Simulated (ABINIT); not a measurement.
Phonon calculation of CaZr (part 1 of 2)

- system: CaZr (Pm-3m, 2 atoms in the cell)
- method: Kohn-Sham DFT of a periodic cell, PBE, PseudoDojo NC SR PBE v0.5 standard, no spin polarisation (ABINIT 10.8.3)

The structure was built on a prototype by a generator; it need not be a known phase. The geometry was changed: volume scaled by 0.92.

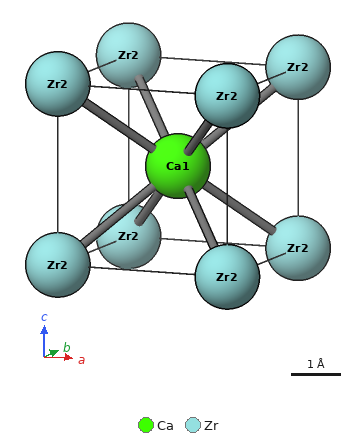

*The structure (ball-and-stick view of the cell of the calculation, seen slightly off an axis; atoms are numbered from 1 in the order of the input). An atom can appear more than once, as a periodic image.*

## Input file
```
ndtset 2

pp_dirpath "./"
pseudos "Ca.upf, Zr.upf"

acell 3.7599408692 3.7599408692 3.7599408692 Angstrom
rprim
     1.0000000000     0.0000000000     0.0000000000
     0.0000000000     1.0000000000     0.0000000000
     0.0000000000     0.0000000000     1.0000000000
ntypat 2
znucl 20 40
natom 2
typat 1 2
chkprim 0
chksymtnons 0
tolsym 1.0e-6
xred
            1/2            1/2            1/2
            0.0            0.0            0.0

ecut 34.0

ngkpt 8 8 8
nshiftk 1
shiftk 0.0 0.0 0.0

ixc 11

nband 19
occopt 6
tsmear 0.00367493

nstep 80

prteig 0
prtebands 0
prtwf 0
prtden 0
prtpot 0

kptopt1 1
tolvrs1 1.0e-15
prtwf1 1
tolwfr1 1.0e-14
nbdbuf1 4
nline1 6

rfphon2 1
rfatpol2 1 2
rfdir2 1 1 1
getwfk2 1
kptopt2 2
nqpt2 1
qpt2 0.0 0.0 0.0
tolvrs2 1.0e-10
```

## File mrgddb.in
```
merged_DDB
CaZr
2
runo_DS1_DDB
runo_DS2_DDB
```

## File anaddb.abi
```
ddb_filepath "merged_DDB"
output_file "anaddb.abo"
outdata_prefix "ana"
asr 1
chneut 0
dipdip 0
dieflag 0
enunit 0
eivec 1
nph1l 1
qph1l 0.0 0.0 0.0 1.0
```

Hardware: 1 thread of Arm Neoverse V1, 112 GiB of memory available, shared host.

Launched with:
```bash
abinit run.abi > log 2>&1
mrgddb < mrgddb.in > mrgddb.log 2>&1
anaddb anaddb.abi > anaddb.log 2>&1
```

## Log
```
.Version 10.8.3 of ABINIT
 DATASET    1 : space group Pm -3 m (#221); Bravais cP (primitive cubic)
================================================================================
 Values of the parameters that define the memory need for DATASET  1.
     intxc =       0    ionmov =       0      iscf =       7    lmnmax =       6
     lnmax =       6     mgfft =      40  mpssoang =       3    mqgrid =    3001
     natom =       2  nloc_mem =       1    nspden =       1   nspinor =       1
    nsppol =       1      nsym =      48    n1xccc =    2501    ntypat =       2
    occopt =       6   xclevel =       2
       mpw =        3415          nfft =       64000          nkpt =          35
================================================================================
================================================================================

 DATASET    2 : space group Pm -3 m (#221); Bravais cP (primitive cubic)
================================================================================
 Values of the parameters that define the memory need for DATASET  2 (RF).
     intxc =       0      iscf =       7    lmnmax =       6     lnmax =       6
     mgfft =      40  mpssoang =       3    mqgrid =    3001     natom =       2
  nloc_mem =       1    nspden =       1   nspinor =       1    nsppol =       1
      nsym =      48    n1xccc =    2501    ntypat =       2    occopt =       6
   xclevel =       2
      nfft =       64000          nkpt =         260
================================================================================
================================================================================

--------------------------------------------------------------------------------
------------- Echo of variables that govern the present computation ------------
--------------------------------------------------------------------------------
 -outvars: echo values of preprocessed input variables --------
            acell      7.1052584924E+00  7.1052584924E+00  7.1052584924E+00 Bohr
              amu      4.00780000E+01  9.12240000E+01
          chkprim           0
      chksymtnons           0
             ecut      3.40000000E+01 Hartree
           getwfk1          0
           getwfk2          1
                       outvar_i_n : Printing only first  50 k-points.
              ixc          11
           jdtset        1    2
                       outvar_i_n : Printing only first  50 k-points.
           kptopt1          1
           kptopt2          2
         kptrlatt        8    0    0      0    8    0      0    0    8
          kptrlen      5.68420679E+01
            natom           2
            nband1         19
            nband2         19
           nbdbuf1          4
           nbdbuf2          2
           ndtset           2
            ngfft          40      40      40
             nkpt1         35
             nkpt2        260
            nline1          6
            nline2          4
             nqpt1          0
             nqpt2          1
            nstep          80
             nsym          48
           ntypat           2
                       prtocc : prtvol=0, do not print more k-points.
           occopt           6
        optdriver1          0
        optdriver2          1
           prtden           0
        prtebands           0
           prteig           0
            prtwf1          1
            prtwf2          0
           rfphon1          0
           rfphon2          1
          spgroup         221
           tolsym      1.00000000E-06
           tolvrs1     1.00000000E-15
           tolvrs2     1.00000000E-10
           tolwfr1     1.00000000E-14
           tolwfr2     0.00000000E+00
           tsmear      3.67493000E-03 Hartree
            typat      1  2
                       outvars : Printing only first  50 k-points.
           xangst      1.8799704346E+00  1.8799704346E+00  1.8799704346E+00
                       0.0000000000E+00  0.0000000000E+00  0.0000000000E+00
            xcart      3.5526292462E+00  3.5526292462E+00  3.5526292462E+00
                       0.0000000000E+00  0.0000000000E+00  0.0000000000E+00
             xred      5.0000000000E-01  5.0000000000E-01  5.0000000000E-01
                       0.0000000000E+00  0.0000000000E+00  0.0000000000E+00
            znucl       20.00000   40.00000

================================================================================

 chkinp: Checking input parameters for consistency, jdtset=   1.

 chkinp: Checking input parameters for consistency, jdtset=   2.

================================================================================
== DATASET  1 ==================================================================

--- !DatasetInfo
iteration_state: {dtset: 1, }
dimensions: {natom: 2, nkpt: 35, mband: 19, nsppol: 1, nspinor: 1, nspden: 1, mpw: 3415, }
cutoff_energies: {ecut:  34.0, pawecutdg:  -1.0, }
electrons: {nelect:   2.20000000E+01, charge:   0.00000000E+00, occopt:   6.00000000E+00, tsmear:   3.67493000E-03, }
meta: {optdriver: 0, ionmov: 0, optcell: 0, iscf: 7, paral_kgb: 0, }
...

 Exchange-correlation functional for the present dataset will be:
  GGA: Perdew-Burke-Ernzerhof functional - ixc=11
  J.P.Perdew, K.Burke, M.Ernzerhof, PRL 77, 3865 (1996)

 Real(R)+Recip(G) space primitive vectors, cartesian coordinates (Bohr,Bohr^-1):
 R(1)=  7.1052585  0.0000000  0.0000000  G(1)=  0.1407408  0.0000000  0.0000000
 R(2)=  0.0000000  7.1052585  0.0000000  G(2)=  0.0000000  0.1407408  0.0000000
 R(3)=  0.0000000  0.0000000  7.1052585  G(3)=  0.0000000  0.0000000  0.1407408
 Unit cell volume ucvol=  3.5870683E+02 bohr^3
 Angles (23,13,12)=  9.00000000E+01  9.00000000E+01  9.00000000E+01 degrees

 getcut: wavevector=  0.0000  0.0000  0.0000  ngfft=  40  40  40
         ecut(hartree)=     34.000   => boxcut(ratio)=   2.14474

--- Pseudopotential description ------------------------------------------------
- pspini: atom type   1  psp file is ./Ca.upf
  20.00000  10.00000  171031                  znucl, zion, pspdat
12 -101130 2 -1 1766                          pspcod,pspxc,lmax,lloc,mmax
     nproj     2     2     2

- pspini: atom type   2  psp file is ./Zr.upf
  40.00000  12.00000  171031                  znucl, zion, pspdat
12 -101130 2 -1 1622                          pspcod,pspxc,lmax,lloc,mmax
     nproj     2     2     2

   6.84936152E+02                                ecore*ucvol(ha*bohr**3)
--------------------------------------------------------------------------------

================================================================================

--- !BeginCycle
iteration_state: {dtset: 1, }
solver: {iscf: 7, nstep: 80, nline: 6, wfoptalg: 0, }
tolerances: {tolwfr: 1.00E-14, tolvrs: 1.00E-15, }
...

     iter   Etot(hartree)      deltaE(h)  residm     vres2
 ETOT  1  -89.253874268116    -8.925E+01 2.819E-02 6.125E+01
 ETOT  2  -89.281156285858    -2.728E-02 3.651E-05 3.021E+01
 ETOT  3  -89.286090410146    -4.934E-03 6.208E-05 4.129E-02
 ETOT  4  -89.286097412775    -7.003E-06 6.467E-07 2.437E-03
 ETOT  5  -89.286098006313    -5.935E-07 1.604E-08 2.973E-05
 ETOT  6  -89.286098013114    -6.801E-09 1.106E-09 3.021E-07
 ETOT  7  -89.286098013150    -3.617E-11 1.308E-11 9.116E-09
 ETOT  8  -89.286098013152    -1.720E-12 7.946E-13 6.651E-11
 ETOT  9  -89.286098013153    -1.236E-12 1.378E-14 6.139E-12
 ETOT 10  -89.286098013155    -1.720E-12 9.800E-15 5.014E-13
 ETOT 11  -89.286098013156    -5.684E-13 9.505E-15 2.999E-14
 ETOT 12  -89.286098013156    -9.379E-13 9.573E-15 8.209E-16

 At SCF step   12  max residual=  9.57E-15 < tolwfr=  1.00E-14 AND vres2   =  8.21E-16 < tolvrs=  1.00E-15 =>converged.

 Cartesian components of stress tensor (hartree/bohr^3)
  sigma(1 1)= -1.38663648E-04  sigma(3 2)=  0.00000000E+00
  sigma(2 2)= -1.38663648E-04  sigma(3 1)=  0.00000000E+00
  sigma(3 3)= -1.38663648E-04  sigma(2 1)=  0.00000000E+00

--- !ResultsGS
iteration_state: {dtset: 1, }
comment   : Summary of ground state results
lattice_vectors:
- [  7.1052585,   0.0000000,   0.0000000, ]
- [  0.0000000,   7.1052585,   0.0000000, ]
- [  0.0000000,   0.0000000,   7.1052585, ]
lattice_lengths: [   7.10526,    7.10526,    7.10526, ]
lattice_angles: [ 90.000,  90.000,  90.000, ] # degrees, (23, 13, 12)
lattice_volume:   3.5870683E+02
convergence: {deltae: -9.379E-13, res2:  8.209E-16, residm:  9.573E-15, diffor: null, }
etotal    :  -8.92860980E+01
entropy   :   0.00000000E+00
fermie    :   2.93478887E-01
cartesian_stress_tensor: # hartree/bohr^3
- [ -1.38663648E-04,   0.00000000E+00,   0.00000000E+00, ]
- [  0.00000000E+00,  -1.38663648E-04,   0.00000000E+00, ]
- [  0.00000000E+00,   0.00000000E+00,  -1.38663648E-04, ]
pressure_GPa:   4.0796E+00
xred      :
- [  5.0000E-01,   5.0000E-01,   5.0000E-01, Ca]
- [  0.0000E+00,   0.0000E+00,   0.0000E+00, Zr]
cartesian_forces: # hartree/bohr
- [ -0.00000000E+00,  -0.00000000E+00,  -0.00000000E+00, ]
- [ -0.00000000E+00,  -0.00000000E+00,  -0.00000000E+00, ]
force_length_stats: {min:   0.00000000E+00, max:   0.00000000E+00, mean:   0.00000000E+00, }
...

 Integrated electronic density in atomic spheres:
 ------------------------------------------------
 Atom  Sphere_radius  Integrated_density
    1        2.00000          7.65983356
    2        2.00000          8.40511647
================================================================================

 ----iterations are completed or convergence reached----

 Mean square residual over all n,k,spin=   27.745E-16; max=  95.734E-16
 reduced coordinates (array xred) for    2 atoms
       0.500000000000      0.500000000000      0.500000000000
       0.000000000000      0.000000000000      0.000000000000
 rms dE/dt=  0.0000E+00; max dE/dt=  0.0000E+00; dE/dt below (all hartree)
    1       0.000000000000      0.000000000000      0.000000000000
    2       0.000000000000      0.000000000000      0.000000000000

 cartesian coordinates (angstrom) at end:
    1      1.87997043460000     1.87997043460000     1.87997043460000
    2      0.00000000000000     0.00000000000000     0.00000000000000

 cartesian forces (hartree/bohr) at end:
    1     -0.00000000000000    -0.00000000000000    -0.00000000000000
    2     -0.00000000000000    -0.00000000000000    -0.00000000000000
 frms,max,avg= 0.0000000E+00 0.0000000E+00   0.000E+00  0.000E+00  0.000E+00 h/b

 cartesian forces (eV/Angstrom) at end:
    1     -0.00000000000000    -0.00000000000000    -0.00000000000000
    2     -0.00000000000000    -0.00000000000000    -0.00000000000000
 frms,max,avg= 0.0000000E+00 0.0000000E+00   0.000E+00  0.000E+00  0.000E+00 e/A
 length scales=  7.105258492396  7.105258492396  7.105258492396 bohr
              =  3.759940869200  3.759940869200  3.759940869200 angstroms
 Fermi (or HOMO) energy (hartree) =   0.29348   Average Vxc (hartree)=  -0.36934
 Eigenvalues (hartree) for nkpt=  35  k points:
 kpt#   1, nband= 19, wtk=  0.00195, kpt=  0.0000  0.0000  0.0000 (reduced coord)
  -1.51356   -1.18983   -0.70422   -0.70422   -0.70422   -0.49200   -0.49200   -0.49200
   0.11465    0.23531    0.23531    0.35286    0.35286    0.35286    0.44943    0.44943
   0.51254    0.51254    0.51254
      occupation numbers for kpt#   1
   2.00000    2.00000    2.00000    2.00000    2.00000    2.00000    2.00000    2.00000
   2.00000    2.00000    2.00000    0.00000    0.00000    0.00000    0.00000    0.00000
   0.00000    0.00000    0.00000
 prteigrs : prtvol=0 or 1, do not print more k-points.

--- !EnergyTerms
iteration_state     : {dtset: 1, }
comment             : Components of total free energy in Hartree
kinetic             :  2.78576531134778E+01
hartree             :  1.56711288599864E+01
xc                  : -1.73560741670954E+01
Ewald energy        : -6.22612969497817E+01
psp_core            :  1.90945945985703E+00
local_psp           : -6.36706088972549E+01
non_local_psp       :  8.56353997085121E+00
internal            : -8.92861986099595E+01
'-kT*entropy'       :  1.00596803043076E-04
total_energy        : -8.92860980131564E+01
total_energy_eV     : -2.42959849943252E+03
band_energy         : -1.11438955505858E+01
...
```

Time and hardware: the PBE phonon run behind this took 6.5 min of wall time on one thread of Arm Neoverse V1. The machine was shared with other jobs, which can slow a run.
